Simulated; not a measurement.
# KCaPO4: relaxation and properties, part 2 of 3

Aim: for KCaPO4, find the equilibrium cell.

DFT PBE, scalar-relativistic, plane waves, PAW. The steps go on from the part before.

## Step 3: A loose first relaxation

The input, input.yaml:

```yaml
crystal:
  lattice:
    - [6.93, 0.0, 0.0]
    - [0.0, 5.196, 0.0]
    - [0.0, 0.0, 9.034]
  atoms:
    - { symbol: O, position: [0.3145, 0.25, 0.0663] }
    - { symbol: O, position: [0.6855, 0.75, 0.9337] }
    - { symbol: O, position: [0.1855, 0.75, 0.5663] }
    - { symbol: O, position: [0.8145, 0.25, 0.4337] }
    - { symbol: O, position: [0.2921, 0.0252, 0.8447] }
    - { symbol: O, position: [0.7079, 0.9748, 0.1553] }
    - { symbol: O, position: [0.2079, 0.9748, 0.3447] }
    - { symbol: O, position: [0.7921, 0.0252, 0.6553] }
    - { symbol: O, position: [0.7921, 0.4748, 0.6553] }
    - { symbol: O, position: [0.2079, 0.5252, 0.3447] }
    - { symbol: O, position: [0.7079, 0.5252, 0.1553] }
    - { symbol: O, position: [0.2921, 0.4748, 0.8447] }
    - { symbol: O, position: [0.5095, 0.25, 0.5883] }
    - { symbol: O, position: [0.4905, 0.75, 0.4117] }
    - { symbol: O, position: [0.9905, 0.75, 0.0883] }
    - { symbol: O, position: [0.0095, 0.25, 0.9117] }
    - { symbol: Ca, position: [0.9976, 0.25, 0.1969] }
    - { symbol: Ca, position: [0.0024, 0.75, 0.8031] }
    - { symbol: Ca, position: [0.5024, 0.75, 0.6969] }
    - { symbol: Ca, position: [0.4976, 0.25, 0.3031] }
    - { symbol: K, position: [0.159, 0.25, 0.5858] }
    - { symbol: K, position: [0.841, 0.75, 0.4142] }
    - { symbol: K, position: [0.341, 0.75, 0.0858] }
    - { symbol: K, position: [0.659, 0.25, 0.9142] }
    - { symbol: P, position: [0.2297, 0.25, 0.9183] }
    - { symbol: P, position: [0.7703, 0.75, 0.0817] }
    - { symbol: P, position: [0.2703, 0.75, 0.4183] }
    - { symbol: P, position: [0.7297, 0.25, 0.5817] }
basis:
  ecutwfc: 420
kpoints:
  mp_grid: { grid: [4, 4, 2] }
hamiltonian:
  xc: pbe
scf:
  occupations: { method: gaussian, width: 0.1 }
output:
  forces: true
  stress: true
  eigenvalues: true
relax:
  adjacent_minimum: "off"
  f_tol: 0.05
  max_steps: 80
  cell: { stress_tol: 0.5 }
```

On the command line:

```bash
$ dft run input.yaml --threads 8 --pin off --max-ram 22528MiB --backend cpu --events-out ev --progress --plain --runs-dir out
```

What it wrote:

```text
Warning: RAYON_NUM_THREADS=8 ignored (pool sized by the plan → 8); use --threads N
Engine: dft, x86_64-unknown-linux-gnu
Pseudopotentials: kind: paw
Pseudopotential: O, paw, valence charge 6, recommended cutoff 420 eV (normal), O.paw
Pseudopotential: Ca, paw, valence charge 10, recommended cutoff 420 eV (normal), Ca.paw
Pseudopotential: K, paw, valence charge 9, recommended cutoff 420 eV (normal), K.paw
Pseudopotential: P, paw, valence charge 5, recommended cutoff 420 eV (normal), P.paw
Functional definition: PBE
  parameter kappa = 0.804
  parameter beta = 0.06672455060314922
  exchange = pbe_x(kappa = kappa, mu = beta*pi^2/3)
  correlation = pbe_c(beta = beta)
Crystal: 28 atoms, lattice volume = 325.299 Å³
Basis set: ecut = 420 eV, 6361 PW (Γ), exchange–correlation on 96×72×128 points (8 copies of the dense FFT grid, shifted against one another)
Bands: 124, of which v1, the nominal top of the filled ones, is band 96 counted from 1 (95 counted from 0)
Symmetry: 8 space group operations
Space group: Pnma (ITA 62), of the structure as read, at distance tolerance 6.9e-5 Å
k-points: 18 of 32
Non-local potential: O, projectors of the file, l = 0: 2, l = 1: 2, l = 2: 1
Non-local potential: Ca, projectors of the file, l = 0: 3, l = 1: 2, l = 2: 2
Non-local potential: K, projectors of the file, l = 0: 3, l = 1: 2, l = 2: 2
Non-local potential: P, projectors of the file, l = 0: 2, l = 1: 2, l = 2: 2
PAW form: soft (Blöchl's): semilocal exchange-correlation on the pseudo side does not see the compensation charge
PAW one-centre angular grid: O, 110 points (default); XC on 64 Gauss nodes
PAW one-centre angular grid: Ca, 110 points (default); XC on 64 Gauss nodes
PAW one-centre angular grid: K, 110 points (default); XC on 64 Gauss nodes
PAW one-centre angular grid: P, 110 points (default); XC on 64 Gauss nodes
Initial density: superposition of atomic densities (neutral atoms: chi_scale 0, normalization atom), corrected by the library's trained network
Initial wavefunctions: pseudopotential atomic-orbital guess
Functional: x = pbe(κ = 0.804, μ = 0.2195149727645171), c = pbe(β = 0.06672455060314922)
SCF iter   1: F=—  HF=-25546.286078 eV  |F-HF|=—  |Δ(HF+E_count)|=         —  Δρ=1.91e-3  dr2=1.19e-2  ethr=1.77e-3  ⟨swp⟩=12.7  Hψ=14406  notcnv=0  defer=8
preconditioner: auto → Resta (q_TF=auto, 2.499 Å⁻¹)  ε∞=3.5  [insulator: Δε(μ)=5.712 eV  Ē_g=17.752 eV  σ=0.100 eV  W_gap=1.00  n_scr=78 (ndim 8)  ℏωp=27.9 eV  f_vac=0.001  D(μ)=0.00/eV (n_scr^D=0)  ε∞_Penn≈3.5]
SCF iter   2: F=—  HF=-25546.288716 eV  |F-HF|=—  |Δ(HF+E_count)|=   2.64e-3  Δρ=9.27e-4  dr2=1.75e-3  ethr=6.22e-6  ⟨swp⟩=2.0  Hψ=3879  notcnv=0  defer=32
SCF iter   3: F=—  HF=-25546.290710 eV  |F-HF|=—  |Δ(HF+E_count)|=   1.99e-3  Δρ=3.27e-4  dr2=3.28e-4  ethr=9.14e-7  ⟨swp⟩=2.1  Hψ=2799  notcnv=0  defer=32
SCF iter   4: F=—  HF=-25546.290941 eV  |F-HF|=—  |Δ(HF+E_count)|=   2.31e-4  Δρ=1.15e-4  dr2=3.08e-5  ethr=1.71e-7  ⟨swp⟩=2.0  Hψ=2747  notcnv=0  defer=32
SCF iter   5: F=—  HF=-25546.290323 eV  |F-HF|=—  |Δ(HF+E_count)|=   6.18e-4  Δρ=4.15e-5  dr2=3.80e-6  ethr=1.61e-8  ⟨swp⟩=2.1  Hψ=3522  notcnv=0  defer=32
SCF iter   6: F=—  HF=-25546.290326 eV  |F-HF|=—  |Δ(HF+E_count)|=   2.77e-6  Δρ=1.42e-5  dr2=4.16e-7  ethr=1.98e-9  ⟨swp⟩=2.1  Hψ=3039  notcnv=0  defer=32
SCF iter   7: F=-25546.290326 eV  HF=-25546.290326 eV  |F-HF|=1.36e-8  |Δ(HF+E_count)|=   2.36e-7  Δρ=3.73e-6  dr2=3.46e-8  ethr=5.21e-11  ⟨swp⟩=16.4  Hψ=13395  notcnv=0
SCF 1 converged in 7 iterations: F = -25546.290326 eV  dr2 = 3.46e-8
relax step   1: F+E_penalty+E_count = -25546.29032610 eV  Δ(F+E_penalty+E_count) = +0.000e0 eV  max|allowed force component| = 8.025e0 eV/Å  Δτ_max = 0.0000 Å  P = +33.011 GPa  Ω = 325.299 Å³  (7 SCF iters, dr2 threshold 1.00e-7 eV, accepted)
[... from here on, the SCF cycles and remarks between the steps are left out ...]
relax step   2: F+E_penalty+E_count = -25551.48726020 eV  Δ(F+E_penalty+E_count) = -5.197e0 eV  max|allowed force component| = 4.013e0 eV/Å  Δτ_max = 0.0828 Å  P = +9.341 GPa  Ω = 369.150 Å³  energy of the carried Pulay correction = -1.388e-1 eV  (8 SCF iters, dr2 threshold 2.80e-6 eV, accepted)
relax step   3: F+E_penalty+E_count = -25553.29405761 eV  Δ(F+E_penalty+E_count) = -1.807e0 eV  max|allowed force component| = 7.831e-1 eV/Å  Δτ_max = 0.1609 Å  P = +1.088 GPa  Ω = 368.616 Å³  energy of the carried Pulay correction = -1.372e-1 eV  (7 SCF iters, dr2 threshold 2.80e-6 eV, accepted)
relax step   4: F+E_penalty+E_count = -25553.66948319 eV  Δ(F+E_penalty+E_count) = -3.754e-1 eV  max|allowed force component| = 8.021e-1 eV/Å  Δτ_max = 0.1721 Å  P = +0.924 GPa  Ω = 364.509 Å³  energy of the carried Pulay correction = -1.249e-1 eV  (7 SCF iters, dr2 threshold 2.80e-6 eV, accepted)
relax step   5: F+E_penalty+E_count = -25553.75645312 eV  Δ(F+E_penalty+E_count) = -8.697e-2 eV  max|allowed force component| = 4.697e-1 eV/Å  Δτ_max = 0.0275 Å  P = -0.118 GPa  Ω = 369.543 Å³  energy of the carried Pulay correction = -1.399e-1 eV  (6 SCF iters, dr2 threshold 2.80e-6 eV, accepted)
relax step   6: F+E_penalty+E_count = -25553.79267933 eV  Δ(F+E_penalty+E_count) = -3.623e-2 eV  max|allowed force component| = 5.169e-2 eV/Å  Δτ_max = 0.0447 Å  P = -0.007 GPa  Ω = 369.496 Å³  energy of the carried Pulay correction = -1.398e-1 eV  (7 SCF iters, dr2 threshold 2.80e-6 eV, accepted)
relax step   7: F+E_penalty+E_count = -25553.79619273 eV  Δ(F+E_penalty+E_count) = -3.513e-3 eV  max|allowed force component| = 3.093e-2 eV/Å  Δτ_max = 0.0114 Å  P = -0.010 GPa  Ω = 369.365 Å³  energy of the carried Pulay correction = -1.394e-1 eV  (7 SCF iters, dr2 threshold 1.67e-7 eV, accepted)
relax step   8: F+E_penalty+E_count = -25554.10775678 eV  Δ(F+E_penalty+E_count) = -3.116e-1 eV  max|allowed force component| = 3.267e-2 eV/Å  Δτ_max = 0.0000 Å  P = +1.311 GPa  Ω = 369.365 Å³  stress off target by 1.60e0 GPa  SCF on the basis re-selected at this cell (its energy is not comparable with the rows above)  (6 SCF iters)
relax step   9: F+E_penalty+E_count = -25554.11436923 eV  Δ(F+E_penalty+E_count) = -6.612e-3 eV  max|allowed force component| = 3.344e-2 eV/Å  Δτ_max = 0.0226 Å  P = +0.151 GPa  Ω = 376.063 Å³  energy of the carried Pulay correction = -2.289e-2 eV  (6 SCF iters, dr2 threshold 2.80e-6 eV, accepted)
relax step  10: F+E_penalty+E_count = -25554.13821708 eV  Δ(F+E_penalty+E_count) = -2.385e-2 eV  max|allowed force component| = 3.375e-2 eV/Å  Δτ_max = 0.0000 Å  P = +0.175 GPa  Ω = 376.063 Å³  stress off target by 2.49e-1 GPa  SCF on the basis re-selected at this cell (its energy is not comparable with the rows above)  (4 SCF iters)
basis re-selected at this cell: Δ(F+E_penalty+E_count) = -2.385e-2 eV, ΔP = +0.024 GPa vs the last step (what re-selecting the basis moved, of the pressure what is left beyond the Pulay correction that the steps carried, after the strain that the cell walked since its last selection, with what the two solves' SCF thresholds leave and, on support functions, any second-order correction that the steps lacked; it is no measure of the basis error at this ecutwfc). This SCF's stress stands 2.49e-1 GPa from its target on what of the cell is left free (relax.cell.stress_tol is 5.00e-1 GPa) and its largest allowed force component is 3.38e-2 eV/Å (relax.f_tol is 5.00e-2 eV/Å): within both
SCF converged after 4 iterations
Free energy (F): -25554.138217 eV
Harris-Foulkes:  -25554.138217 eV  (|F-HF|=2.19e-8)
Internal energy: -25554.138217 eV  (E = F + TS)
E sigma→0 (E₀):  -25554.138217 eV
Fermi energy:    8.335088 eV
--- Per-component energies (eV) ---
  E_band       = -996.546932
  E_kinetic    = 5288.025860
  E_local      = -10573.255767  (includes V_loc(G=0)·N_el)
  E_nonlocal   = 1191.461908
  E_hartree    = 3602.588443
  E_xc         = -2542.483846
  E_vxc        = -3128.294428  (∫ρ·V_xc dr)
  E_paw        = -11370.599552  (= ΣΔE_a)
  E_vpaw       = -979.703066  (= ΣTr[D̂ρ^β])
  E_aug_tail   = 0.039592  (compensation charges beyond the density's cutoff)
  E_ewald      = -11149.914853
  E_smearing   = -0.000000  (= −TS)
  E_closure    = 0.000000  (closes the sum)
  Σ components = -25554.138217   (vs F -25554.138217, Δ=0.00e0)
--- Forces (eV/Å), atoms counted from 1 ---
  atom   1  O     -0.00659914     0.00000000     0.02904414
  atom   2  O      0.00659914    -0.00000000    -0.02904414
  atom   3  O      0.00659914     0.00000000     0.02904414
  atom   4  O     -0.00659914    -0.00000000    -0.02904414
  atom   5  O      0.01245396    -0.01402356    -0.01885504
  atom   6  O     -0.01245396     0.01402356     0.01885504
  atom   7  O     -0.01245396     0.01402356    -0.01885504
  atom   8  O      0.01245396    -0.01402356     0.01885504
  atom   9  O      0.01245396     0.01402356     0.01885504
  atom  10  O     -0.01245396    -0.01402356    -0.01885504
  atom  11  O     -0.01245396    -0.01402356     0.01885504
  atom  12  O      0.01245396     0.01402356    -0.01885504
  atom  13  O      0.01826191    -0.00000000    -0.01249961
  atom  14  O     -0.01826191     0.00000000     0.01249961
  atom  15  O     -0.01826191    -0.00000000    -0.01249961
  atom  16  O      0.01826191     0.00000000     0.01249961
  atom  17  Ca    -0.01343964     0.00000000     0.00495084
  atom  18  Ca     0.01343964    -0.00000000    -0.00495084
  atom  19  Ca     0.01343964     0.00000000     0.00495084
  atom  20  Ca    -0.01343964    -0.00000000    -0.00495084
  atom  21  K      0.00703732     0.00000000     0.01549120
  atom  22  K     -0.00703732    -0.00000000    -0.01549120
  atom  23  K     -0.00703732     0.00000000     0.01549120
  atom  24  K      0.00703732    -0.00000000    -0.01549120
  atom  25  P     -0.03375233     0.00000000    -0.00715702
  atom  26  P      0.03375233     0.00000000     0.00715702
  atom  27  P      0.03375233     0.00000000    -0.00715702
  atom  28  P     -0.03375233     0.00000000     0.00715702
  max |Σ_I F_I| component: 7.81e-18 eV/Å
--- Stress (GPa, compression-positive) ---
        0.145553       0.000000      -0.000000
       -0.000000       0.249458       0.000000
       -0.000000       0.000000       0.130398
  P = ⅓ Tr σ = 0.1751 GPa (1.751 kbar)
--- Band table (eV; the first three rows and the last of 18) ---
  k-point 0: bands = ["-32.8439", "-32.8431", "-32.8331", "-32.8324", "-21.6518", "-21.6461", "-21.6240", "-21.6231", "-14.5202", "-14.5183", "-14.2669", "-14.2529", "-14.0735", "-13.9880", "-13.9765", "-13.9598", "-13.8798", "-13.8739", "-13.8431", "-13.7947", "-13.7677", "-13.6110", "-13.4209", "-13.4125", "-11.7310", "-11.5919", "-11.5901", "-11.5603", "-11.5555", "-11.4905", "-11.4793", "-11.4615", "-11.4320", "-11.4274", "-11.3803", "-11.3692", "-5.3353", "-5.3020", "-5.2999", "-5.2730", "-5.2622", "-5.2533", "-5.1994", "-5.1981", "-5.1556", "-5.1458", "-5.1175", "-5.1017", "-1.6389", "-1.3235", "-1.0922", "-1.0565", "0.6639", "0.9592", "0.9631", "0.9846", "1.0233", "1.1472", "1.1613", "1.2026", "1.2075", "1.2884", "1.3745", "1.3805", "2.8682", "3.0793", "3.1149", "3.1270", "3.2520", "3.3639", "3.4804", "3.5046", "3.5219", "3.5607", "3.6197", "3.7356", "3.7370", "3.7622", "3.9533", "4.0439", "4.0583", "4.2488", "4.3788", "4.4407", "4.8687", "5.0220", "5.1230", "5.1681", "5.2082", "5.2810", "5.3158", "5.3986", "5.4075", "5.5690", "5.6297", "5.7317", "10.9385", "11.7054", "11.9618", "11.9968", "12.0710", "12.1522", "12.1809", "12.4363", "12.4835", "12.5680", "12.5826", "12.7012", "12.8616", "12.8657", "12.9369", "13.2101", "13.2196", "13.2546", "13.2709", "13.5426", "13.5627", "13.5794", "13.8454", "13.9173", "14.4981", "14.6403", "14.6676", "14.7412"]
[... 3 lines left out ...]
--- Relaxed structure (8 steps of the walk, 8 accepted, 2 SCFs on fresh bases) ---
  F+E_penalty+E_count = -25554.13821708 eV   max|allowed force component| = 3.375e-2 eV/Å   (the final SCF, on the basis selected at the relaxed cell)
  cell:  # Å, volume = 376.0632 Å³
    - [7.170499328502526, 1.212928368379193e-32, -3.087472436487317e-17]
    - [6.766287939219891e-33, 5.5524527216359365, -1.4041369035506952e-32]
    - [-4.0248522353862083e-17, -2.441295763409735e-32, 9.445536191851806]
  atoms:
    - { symbol: O, position: [0.31282014994458734, 0.25, 0.06808653818088338] }
    - { symbol: O, position: [0.6871798500554127, 0.7500000000000002, 0.9319134618191166] }
    - { symbol: O, position: [0.1871798500554126, 0.7500000000000002, 0.5680865381808835] }
    - { symbol: O, position: [0.8128201499445875, 0.25, 0.4319134618191165] }
    - { symbol: O, position: [0.278935133388274, 0.018920842113389427, 0.8340887998237251] }
    - { symbol: O, position: [0.7210648666117262, 0.9810791578866108, 0.16591120017627475] }
    - { symbol: O, position: [0.22106486661172609, 0.9810791578866108, 0.3340887998237252] }
    - { symbol: O, position: [0.7789351333882739, 0.018920842113389427, 0.6659112001762748] }
    - { symbol: O, position: [0.7789351333882739, 0.48107915788661065, 0.6659112001762748] }
    - { symbol: O, position: [0.22106486661172609, 0.5189208421133895, 0.3340887998237252] }
    - { symbol: O, position: [0.7210648666117262, 0.5189208421133895, 0.16591120017627475] }
    - { symbol: O, position: [0.278935133388274, 0.48107915788661065, 0.8340887998237251] }
    - { symbol: O, position: [0.5064072450912648, 0.25, 0.5614173437469827] }
    - { symbol: O, position: [0.4935927549087353, 0.7500000000000002, 0.43858265625301746] }
    - { symbol: O, position: [0.9935927549087353, 0.7500000000000002, 0.061417343746982586] }
    - { symbol: O, position: [0.006407245091264803, 0.25, 0.9385826562530175] }
    - { symbol: Ca, position: [1.0059690777517614, 0.25, 0.19735212261421778] }
    - { symbol: Ca, position: [-0.005969077751761396, 0.7500000000000002, 0.8026478773857822] }
    - { symbol: Ca, position: [0.4940309222482386, 0.7500000000000002, 0.6973521226142175] }
    - { symbol: Ca, position: [0.5059690777517614, 0.25, 0.3026478773857822] }
    - { symbol: K, position: [0.1523353558466363, 0.25, 0.5817489729636383] }
    - { symbol: K, position: [0.8476646441533637, 0.7500000000000002, 0.41825102703636147] }
    - { symbol: K, position: [0.3476646441533636, 0.7500000000000002, 0.08174897296363841] }
    - { symbol: K, position: [0.6523353558466364, 0.25, 0.9182510270363615] }
    - { symbol: P, position: [0.2200912029715719, 0.25, 0.9177870905399844] }
    - { symbol: P, position: [0.779908797028428, 0.7500000000000002, 0.08221290946001533] }
    - { symbol: P, position: [0.27990879702842814, 0.7500000000000002, 0.41778709053998453] }
    - { symbol: P, position: [0.7200912029715721, 0.25, 0.5822129094600151] }
```

It took 55 s on 8 threads of Intel Xeon 6975P-C (Granite Rapids), shared host; peak memory 2.4 GiB.

The steps of the relaxation:

```
step  energy from step 1 (eV/cell)  largest force component (eV/Å)  pressure (GPa)  volume (Å³)
   1                        0.0000                          8.0251           33.01       325.30
   2                       -5.1969                          4.0132            9.34       369.15
   3                       -7.0037                          0.7831            1.09       368.62
   4                       -7.3792                          0.8021            0.92       364.51
   5                       -7.4661                          0.4697           -0.12       369.54
   6                       -7.5024                          0.0517           -0.01       369.50
   7                       -7.5059                          0.0309           -0.01       369.36
   8                       -7.8174                          0.0327            1.31       369.36
   9                       -7.8240                          0.0334            0.15       376.06
  10                       -7.8479                          0.0338            0.18       376.06
```

Step 1 is the start. Steps 8, 10 each repeat the geometry before them on a plane-wave basis chosen anew, so the energy can jump there without any move.

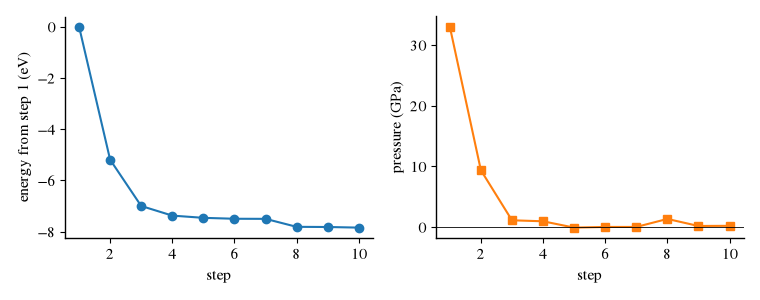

Energy and pressure along the relaxation.

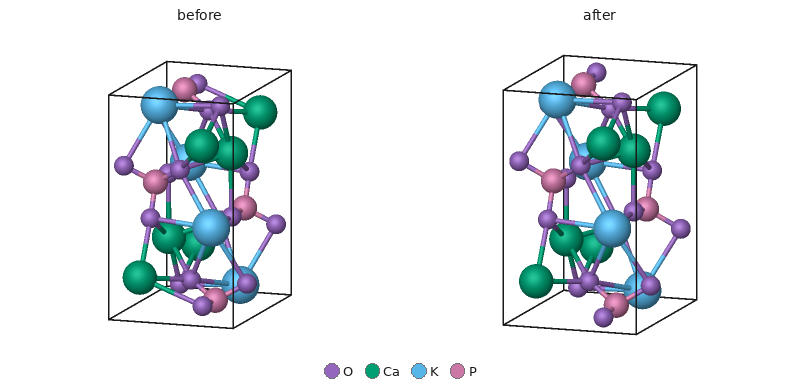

Before and after, at one scale.

|  | before | after | change |
| --- | --- | --- | --- |
| a (Å) | 6.930 | 7.170 | +3.5 % |
| b (Å) | 5.196 | 5.552 | +6.9 % |
| c (Å) | 9.034 | 9.446 | +4.6 % |
| volume (Å³/atom) | 11.62 | 13.43 | +15.6 % |
| shortest distance (Å) | 1.412 | 1.545 | +9.4 % |
| space group (0.01 Å) | Pnma | Pnma | same |

The run keeps the 8 symmetry operations of the start, so it could not have lowered the symmetry.

(Part 2 of 3 ends here.)
